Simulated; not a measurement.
# Cl4H2NTa: molecular dynamics, part 2 of 2

Aim: follow the molecule's vibrations and see whether its bonds hold. The start is relaxed first. Runs: 150 steps of 0.5 fs under a Langevin thermostat, set from 2000 K to 10 K by a schedule; 150 steps of 0.5 fs at constant energy (fourth-order Milne integrator), with velocities drawn for 400 K.

RKS PBE/def2-SVP. Earlier steps stand in the parts before.

**9. Frames and traces**

One step in 11; energies are changes from step 0:

| time (fs) | T (K) | potential energy change (meV/atom) | total energy change (meV/atom) |
| --- | --- | --- | --- |
| 0.0 | 400 | 0.0 | 0.00 |
| 5.5 | 289 | 10.7 | 0.00 |
| 11.0 | 313 | 8.5 | 0.00 |
| 16.5 | 195 | 19.8 | 0.00 |
| 22.0 | 232 | 16.3 | 0.00 |
| 27.5 | 164 | 22.8 | 0.00 |
| 33.0 | 197 | 19.7 | 0.00 |
| 38.5 | 187 | 20.6 | 0.00 |
| 44.0 | 203 | 19.1 | 0.00 |
| 49.5 | 185 | 20.9 | 0.00 |
| 55.0 | 131 | 26.1 | 0.00 |
| 60.5 | 133 | 25.9 | 0.00 |
| 66.0 | 80 | 31.0 | 0.00 |
| 71.5 | 152 | 24.0 | 0.00 |
| 75.0 | 97 | 29.4 | 0.00 |

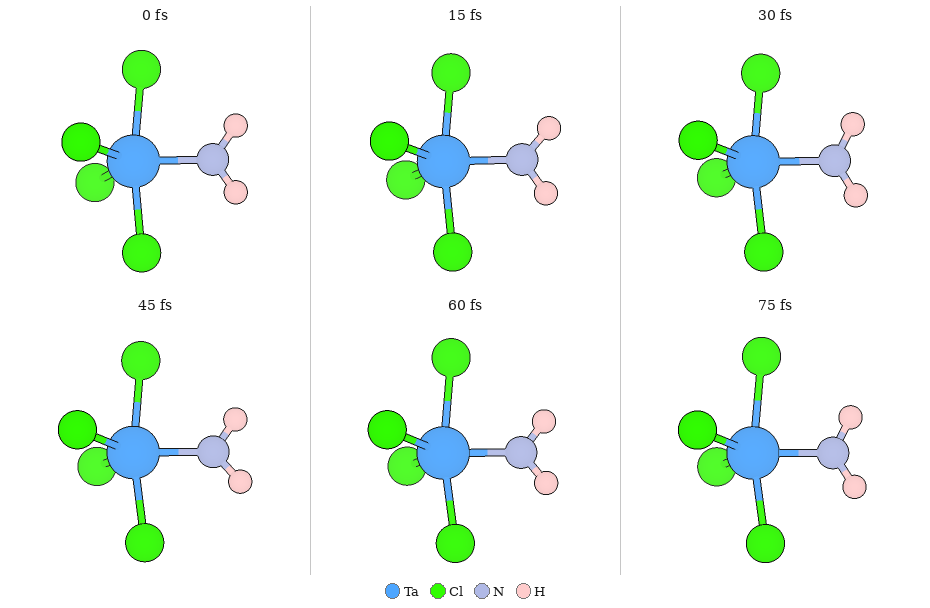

The system at six times, viewed from a chosen angle. Sticks join atoms within a bonding distance in each frame.

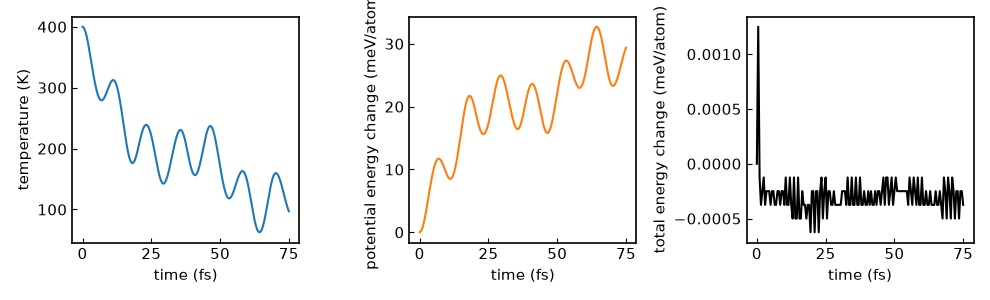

Traces against time; each panel has its own scale.

**10. Positions and forces**

Positions (Å) and forces (eV/Å):

```xyz
8
time_fs=9.5 T=301 dE=0.0766
Ta    0.236    0.000    0.031    0.145    0.256   -0.596
Cl    2.541   -0.051   -0.315   -0.062    0.029    0.058
N    -0.540   -0.014    1.829    0.199    0.031   -0.301
H    -0.714   -0.862    2.374   -0.159    0.210    0.228
H    -0.766    0.896    2.230   -0.171   -0.071    0.546
Cl   -1.254   -0.025   -1.748    0.004    0.147   -0.026
Cl    0.195    2.328    0.237   -0.020    0.306   -0.011
Cl    0.116   -2.287    0.200    0.064   -0.907    0.104
8
time_fs=19.0 T=181 dE=0.1701
Ta    0.241    0.006    0.032    0.053    0.593   -0.619
Cl    2.552   -0.066   -0.335   -0.131    0.064    0.081
N    -0.605   -0.022    1.793   -0.406    0.110    1.141
H    -0.818   -0.789    2.439    0.173   -0.559   -0.420
H    -0.923    0.797    2.315    0.151    0.613   -0.256
Cl   -1.261   -0.066   -1.736    0.044    0.285   -0.061
Cl    0.203    2.324    0.259   -0.012    0.385   -0.049
Cl    0.112   -2.251    0.190    0.128   -1.491    0.183
8
time_fs=28.0 T=155 dE=0.1902
Ta    0.246    0.014    0.031   -0.470    0.515    0.105
Cl    2.559   -0.079   -0.351   -0.209    0.099    0.114
N    -0.683   -0.018    1.809    0.933   -0.037   -1.434
H    -0.842   -0.922    2.255   -0.310    0.221    0.480
H    -0.950    0.861    2.247   -0.185   -0.099    0.546
Cl   -1.266   -0.098   -1.726    0.106    0.381   -0.058
Cl    0.209    2.328    0.279   -0.013    0.331   -0.029
Cl    0.111   -2.250    0.185    0.149   -1.412    0.275
8
time_fs=37.5 T=209 dE=0.1479
Ta    0.249    0.024    0.030   -0.657   -0.052    0.288
Cl    2.562   -0.091   -0.366   -0.262    0.138    0.118
N    -0.728   -0.010    1.777    0.194   -0.201   -0.004
H    -1.021   -0.870    2.258    0.153   -0.183   -0.264
H    -1.011    0.764    2.385    0.186    0.401   -0.244
Cl   -1.269   -0.123   -1.718    0.160    0.433   -0.063
Cl    0.215    2.341    0.299    0.041    0.136   -0.077
Cl    0.113   -2.280    0.186    0.185   -0.674    0.245
8
time_fs=47.0 T=235 dE=0.1279
Ta    0.249    0.034    0.029   -0.566   -0.705   -0.073
Cl    2.559   -0.098   -0.377   -0.244    0.165    0.148
N    -0.757   -0.007    1.739    0.356   -0.064   -0.189
H    -1.123   -0.882    2.130    0.067    0.066    0.084
H    -0.927    0.806    2.338   -0.057    0.017    0.017
Cl   -1.268   -0.138   -1.711    0.168    0.434   -0.070
Cl    0.223    2.357    0.318    0.092   -0.015   -0.103
Cl    0.119   -2.328    0.193    0.184    0.101    0.185
8
time_fs=56.0 T=145 dE=0.1979
Ta    0.247    0.041    0.029   -0.260   -1.088   -0.650
Cl    2.550   -0.102   -0.385   -0.156    0.168    0.166
N    -0.767   -0.003    1.698    0.373   -0.027   -0.136
H    -1.157   -0.884    2.047   -0.040    0.190    0.378
H    -0.868    0.852    2.248   -0.324   -0.146    0.370
Cl   -1.263   -0.142   -1.706    0.120    0.406   -0.121
Cl    0.232    2.372    0.333    0.117   -0.137   -0.139
Cl    0.130   -2.371    0.204    0.169    0.634    0.133
8
time_fs=65.5 T=71 dE=0.2550
Ta    0.243    0.043    0.025    0.010   -1.124   -0.749
Cl    2.537   -0.102   -0.390   -0.035    0.153    0.123
N    -0.767    0.004    1.669   -0.679   -0.082    1.597
H    -1.177   -0.802    2.154    0.223   -0.501   -0.372
H    -0.979    0.781    2.301    0.192    0.545   -0.236
Cl   -1.256   -0.136   -1.703    0.022    0.362   -0.238
Cl    0.245    2.384    0.346    0.107   -0.343   -0.205
Cl    0.145   -2.402    0.218    0.161    0.989    0.079
8
time_fs=75.0 T=97 dE=0.2349
Ta    0.239    0.039    0.019   -0.512   -0.911    0.444
Cl    2.524   -0.099   -0.391    0.078    0.125    0.084
N    -0.794    0.009    1.715    0.891   -0.178   -1.080
H    -1.051   -0.912    2.080   -0.242    0.260    0.503
H    -1.003    0.882    2.200   -0.274   -0.193    0.491
Cl   -1.247   -0.122   -1.707   -0.075    0.314   -0.343
Cl    0.260    2.388    0.353    0.036   -0.476   -0.201
Cl    0.163   -2.409    0.235    0.098    1.060    0.102
```

On run 2: The temperature starts at 400 K and averages 149 K in the second half, where it ranges from 63 to 237 K. The total energy strays from its start by at most 0.00 meV/atom, under 0.1 % of the mean kinetic energy, so a step of 0.5 fs is short enough over this time. The bonds all hold.

**11. What came out**

The summary covers parts 1 to 2.

| quantity | value |
| --- | --- |
| relaxation of the start | 11 moves, 1.339 eV lower |
| run 1: length | 150 steps of 0.5 fs |
| run 1: temperature, first and last step | 1750 and 1004 K |
| run 1: temperature, second half | mean 900 K, from 429 to 1402 K |
| run 1: potential energy, second half | +104 meV/atom from this run's first step |
| run 1: bonds formed or broken | 0 |
| run 2: length | 150 steps of 0.5 fs |
| run 2: temperature, first and last step | 400 and 97 K |
| run 2: temperature, second half | mean 149 K, from 63 to 237 K |
| run 2: potential energy, second half | +24 meV/atom from this run's first step |
| run 2: largest change of the total energy | 0.00 meV/atom |
| run 2: bonds formed or broken | 0 |

What this shows: Mean temperatures of the second halves: 900 K, 149 K. No bond formed or broke in any run. 75 fs on 8 atoms is far too short and small for converged averages. The nuclei move classically, without zero-point motion, which matters most for hydrogen.

Wall times with 8 atoms in the input: PBE/def2-SVP relaxation, 52 s; PBE/def2-SVP dynamics (2 runs), 9.2 to 10 min each. They ran on 2 threads of Intel Xeon Platinum 8259CL (Skylake/Cascade Lake). Launch command: `dft run input.yaml --threads 2 --pin off --max-ram 3072MiB --backend cpu --events-out ev --progress --plain --runs-dir out`. This isn't a like-for-like benchmark. The hosts were shared with other jobs. The program was a development build.
